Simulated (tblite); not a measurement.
# Saddle-point search of C6H9N

C6H9N, SMILES C=NC1=C[C@@H](C)C1, computed with GFN2-xTB saddle search (eigenvector following) and harmonic vibrations, gas phase (tblite 0.8.0).

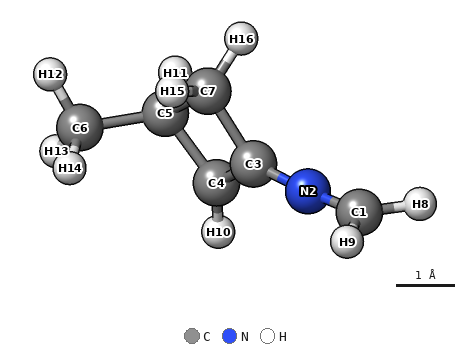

*The input geometry (ball-and-stick view, seen at a tilt; atoms are numbered from 1 in the order of the input).*

Bond lengths as drawn: C–C 1.34 to 1.55 Å, C–H 1.07 to 1.09 Å and C–N 1.23 to 1.31 Å.

### Input
```
{"job": {"xc": "GFN2-xTB", "basis": "xTB", "kind": "saddle"}, "charge": 0, "multiplicity": 1}
C      3.271254     0.473929    -0.129489
N      2.089508     0.142010    -0.005216
C      0.822881    -0.182230     0.031399
C     -0.026560    -0.827565     0.849616
C     -1.218754    -0.617831    -0.052168
C     -2.353239     0.231469     0.500148
C     -0.241558     0.128845    -0.999334
H      4.038642    -0.234121    -0.454425
H      3.612960     1.487463     0.097200
H      0.070090    -1.255951     1.827338
H     -1.624732    -1.535740    -0.489072
H     -3.051158     0.497493    -0.291539
H     -2.893275    -0.316234     1.269026
H     -1.961546     1.144679     0.942555
H     -0.451592     1.190062    -1.120221
H     -0.082922    -0.326277    -1.975819
```

The first line tells a small driver script what to run in tblite; the rest is the geometry in Å.

Machine: 1 CPU thread, shared host.

Launch command:
```bash
OMP_NUM_THREADS=1 python <driver script> task.json out
```

### Output
```
step      E/eV     max force
  0    -551.36872   0.0356
  1    -551.36931   0.0962
  2    -551.36950   0.0370
  3    -551.36961   0.0067
  4    -551.36956   0.0320
  5    -551.36963   0.0051
  6    -551.36963   0.0000
lowest wavenumbers (cm-1): -348.0 91.6 124.8 148.6 212.3 309.6
```

### Trajectory as extended XYZ (Å, eV, eV/Å), 7 frames, from step=0 to step=6
```
16
Properties=species:S:1:pos:R:3:forces:R:3 step=0 energy=-551.36872
C     3.2713    0.4739   -0.1295    0.0010  -0.0190   0.0110
N     2.0895    0.1420   -0.0052   -0.0090   0.0300  -0.0170
C     0.8229   -0.1822    0.0314    0.0090  -0.0150   0.0040
C    -0.0266   -0.8276    0.8496    0.0070   0.0030  -0.0060
C    -1.2188   -0.6178   -0.0522    0.0040  -0.0020   0.0050
C    -2.3532    0.2315    0.5001   -0.0040   0.0040   0.0050
C    -0.2416    0.1288   -0.9993    0.0070   0.0010  -0.0040
H     4.0386   -0.2341   -0.4544    0.0020   0.0020   0.0040
H     3.6130    1.4875    0.0972    0.0040   0.0010   0.0030
H     0.0701   -1.2560    1.8273   -0.0040   0.0050  -0.0170
H    -1.6247   -1.5357   -0.4891   -0.0060   0.0000   0.0020
H    -3.0512    0.4975   -0.2915   -0.0160  -0.0010   0.0020
H    -2.8933   -0.3162    1.2690   -0.0070  -0.0110   0.0020
H    -1.9615    1.1447    0.9426    0.0090   0.0090   0.0040
H    -0.4516    1.1901   -1.1202    0.0000   0.0040  -0.0010
H    -0.0829   -0.3263   -1.9758    0.0020  -0.0140   0.0000
16
Properties=species:S:1:pos:R:3:forces:R:3 step=1 energy=-551.36931
C     3.2729    0.4741   -0.1119    0.0160  -0.0300  -0.0030
N     2.0866    0.1432   -0.0242    0.0350   0.0220  -0.0040
C     0.8221   -0.1859    0.0056    0.0160  -0.0070  -0.0080
C    -0.0216   -0.8384    0.8260   -0.0040   0.0010   0.0070
C    -1.2220   -0.6186   -0.0619   -0.0010   0.0030   0.0040
C    -2.3453    0.2321    0.5124   -0.0020  -0.0010   0.0000
C    -0.2511    0.1290   -1.0153    0.0010  -0.0030  -0.0040
H     4.0591   -0.2495   -0.3577   -0.0660   0.0670   0.0200
H     3.5978    1.5046    0.0644    0.0040  -0.0500  -0.0070
H     0.0766   -1.2493    1.8111   -0.0010   0.0010  -0.0090
H    -1.6387   -1.5323   -0.4974    0.0000   0.0020   0.0020
H    -3.0589    0.5014   -0.2646    0.0000  -0.0020   0.0060
H    -2.8717   -0.3181    1.2895    0.0000  -0.0020  -0.0030
H    -1.9437    1.1435    0.9505    0.0020   0.0010   0.0000
H    -0.4606    1.1906   -1.1332    0.0010   0.0010   0.0000
H    -0.1015   -0.3263   -1.9933    0.0000  -0.0040   0.0010
16
Properties=species:S:1:pos:R:3:forces:R:3 step=2 energy=-551.36950
C     3.2713    0.4768   -0.1121   -0.0360  -0.0050   0.0070
N     2.0869    0.1427   -0.0226    0.0160   0.0120  -0.0070
C     0.8209   -0.1836    0.0107   -0.0040  -0.0040   0.0050
C    -0.0233   -0.8313    0.8329    0.0040   0.0010  -0.0060
C    -1.2222   -0.6181   -0.0583    0.0010  -0.0020   0.0020
C    -2.3460    0.2360    0.5095   -0.0030   0.0020   0.0010
C    -0.2493    0.1230   -1.0152    0.0020   0.0020   0.0010
H     4.0478   -0.2286   -0.4159    0.0240  -0.0270  -0.0080
H     3.6055    1.4913    0.1195   -0.0020   0.0210   0.0050
H     0.0789   -1.2568    1.8110   -0.0010   0.0010  -0.0030
H    -1.6384   -1.5341   -0.4897   -0.0010   0.0010   0.0010
H    -3.0597    0.4993   -0.2692   -0.0020   0.0000   0.0020
H    -2.8720   -0.3091    1.2905    0.0000  -0.0020  -0.0030
H    -1.9446    1.1505    0.9411    0.0000   0.0010   0.0000
H    -0.4591    1.1835   -1.1439    0.0000   0.0010   0.0000
H    -0.0967   -0.3416   -1.9884    0.0010  -0.0030   0.0020
16
Properties=species:S:1:pos:R:3:forces:R:3 step=3 energy=-551.36961
C     3.2717    0.4764   -0.1086   -0.0030  -0.0060   0.0000
N     2.0865    0.1430   -0.0275    0.0060   0.0030   0.0000
C     0.8209   -0.1841    0.0049    0.0010  -0.0020  -0.0010
C    -0.0218   -0.8335    0.8276    0.0000   0.0000   0.0000
C    -1.2227   -0.6179   -0.0603    0.0000   0.0010   0.0000
C    -2.3446    0.2358    0.5123    0.0000   0.0000  -0.0010
C    -0.2514    0.1236   -1.0185    0.0000   0.0000   0.0000
H     4.0531   -0.2339   -0.3925   -0.0050   0.0020   0.0020
H     3.6015    1.4958    0.1100    0.0020   0.0020  -0.0010
H     0.0806   -1.2544    1.8076    0.0000   0.0000   0.0000
H    -1.6411   -1.5331   -0.4914    0.0000   0.0000   0.0000
H    -3.0611    0.5006   -0.2633    0.0000   0.0000   0.0000
H    -2.8682   -0.3108    1.2937    0.0000   0.0000   0.0000
H    -1.9417    1.1495    0.9442    0.0000   0.0000   0.0000
H    -0.4611    1.1841   -1.1463    0.0000   0.0010   0.0000
H    -0.1008   -0.3411   -1.9919    0.0000   0.0000   0.0000
16
Properties=species:S:1:pos:R:3:forces:R:3 step=4 energy=-551.36956
C     3.2718    0.4756   -0.1060    0.0310   0.0040  -0.0050
N     2.0864    0.1411   -0.0304   -0.0150  -0.0050   0.0030
C     0.8216   -0.1867   -0.0010    0.0050   0.0020  -0.0030
C    -0.0206   -0.8388    0.8213   -0.0020   0.0000   0.0050
C    -1.2230   -0.6183   -0.0633    0.0000   0.0010   0.0000
C    -2.3426    0.2344    0.5152    0.0010   0.0000   0.0010
C    -0.2532    0.1260   -1.0207    0.0000  -0.0020  -0.0010
H     4.0593   -0.2434   -0.3516   -0.0190   0.0250   0.0060
H     3.5948    1.5047    0.0785    0.0010  -0.0240  -0.0030
H     0.0800   -1.2504    1.8056    0.0000  -0.0010  -0.0020
H    -1.6432   -1.5317   -0.4962    0.0000   0.0000   0.0000
H    -3.0609    0.5026   -0.2575   -0.0010   0.0000  -0.0010
H    -2.8646   -0.3147    1.2960   -0.0010   0.0000   0.0010
H    -1.9379    1.1462    0.9495    0.0000   0.0000   0.0000
H    -0.4622    1.1873   -1.1426    0.0000   0.0000   0.0000
H    -0.1057   -0.3339   -1.9969    0.0000   0.0000  -0.0010
16
Properties=species:S:1:pos:R:3:forces:R:3 step=5 energy=-551.36963
C     3.2719    0.4760   -0.1081   -0.0020   0.0000   0.0000
N     2.0867    0.1419   -0.0283    0.0000   0.0000   0.0000
C     0.8213   -0.1848    0.0034   -0.0010   0.0000   0.0000
C    -0.0215   -0.8348    0.8261    0.0000   0.0000  -0.0010
C    -1.2227   -0.6179   -0.0610    0.0000   0.0000   0.0000
C    -2.3442    0.2352    0.5130    0.0000   0.0000   0.0000
C    -0.2518    0.1245   -1.0189    0.0000   0.0000   0.0000
H     4.0547   -0.2367   -0.3804    0.0030  -0.0040  -0.0010
H     3.5998    1.4981    0.0997    0.0000   0.0040   0.0010
H     0.0803   -1.2529    1.8074    0.0000   0.0000   0.0000
H    -1.6413   -1.5326   -0.4927    0.0000   0.0000   0.0000
H    -3.0610    0.5011   -0.2620    0.0000   0.0000   0.0000
H    -2.8676   -0.3124    1.2939    0.0000   0.0000   0.0000
H    -1.9411    1.1483    0.9461    0.0000   0.0000   0.0000
H    -0.4612    1.1853   -1.1446    0.0000   0.0000   0.0000
H    -0.1023   -0.3384   -1.9933    0.0000   0.0000   0.0000
16
Properties=species:S:1:pos:R:3:forces:R:3 step=6 energy=-551.36963
C     3.2718    0.4760   -0.1078    0.0000   0.0000   0.0000
N     2.0867    0.1417   -0.0286    0.0000   0.0000   0.0000
C     0.8214   -0.1854    0.0025    0.0000   0.0000   0.0000
C    -0.0213   -0.8358    0.8251    0.0000   0.0000   0.0000
C    -1.2228   -0.6180   -0.0615    0.0000   0.0000   0.0000
C    -2.3439    0.2351    0.5135    0.0000   0.0000   0.0000
C    -0.2521    0.1249   -1.0192    0.0000   0.0000   0.0000
H     4.0558   -0.2381   -0.3739    0.0000   0.0000   0.0000
H     3.5987    1.4997    0.0945    0.0000   0.0000   0.0000
H     0.0801   -1.2525    1.8071    0.0000   0.0000   0.0000
H    -1.6417   -1.5324   -0.4935    0.0000   0.0000   0.0000
H    -3.0608    0.5016   -0.2611    0.0000   0.0000   0.0000
H    -2.8672   -0.3130    1.2942    0.0000   0.0000   0.0000
H    -1.9404    1.1478    0.9470    0.0000   0.0000   0.0000
H    -0.4613    1.1858   -1.1440    0.0000   0.0000   0.0000
H    -0.1030   -0.3374   -1.9940    0.0000   0.0000   0.0000
```

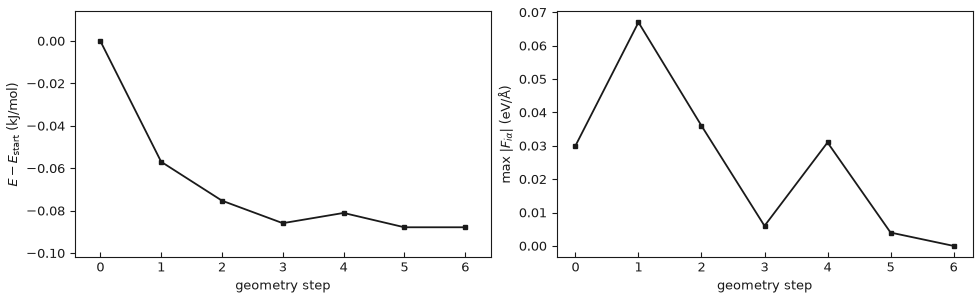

*Progress of the saddle-point search, step by step (steps are counted from 0).*

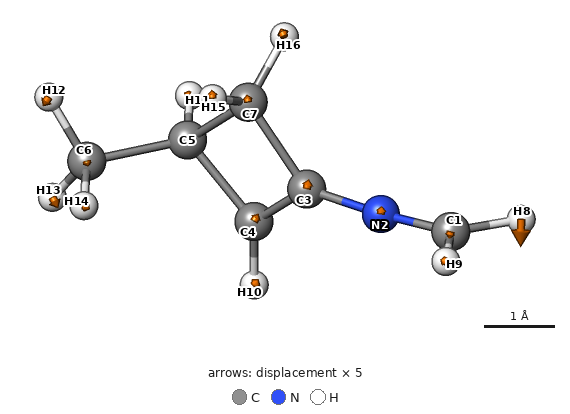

*The starting structure with the displacements as orange arrows, magnified 5 times (ball-and-stick view, seen at a tilt). The two geometries are laid on each other by the best rigid fit.*

The largest move after the best rigid fit is that of H8, 0.082 Å. By element the largest moves are H 0.082 Å, C 0.029 Å, N 0.024 Å. The energy falls by 0.09 kJ/mol in 6 geometry steps. Largest force component: 0.03 eV/Å at the start, under 0.0001 eV/Å at the end. (Atoms are counted from 1 in the order of the input.)

### Results in brief

- outcome: converged
- total energy: −551.3696 eV
- point group: C1
- wall time: 2.6 s
- peak memory: 0.2 GiB

Hardware used: one thread of Intel Xeon at 2.8 GHz. The machine was shared with other jobs.
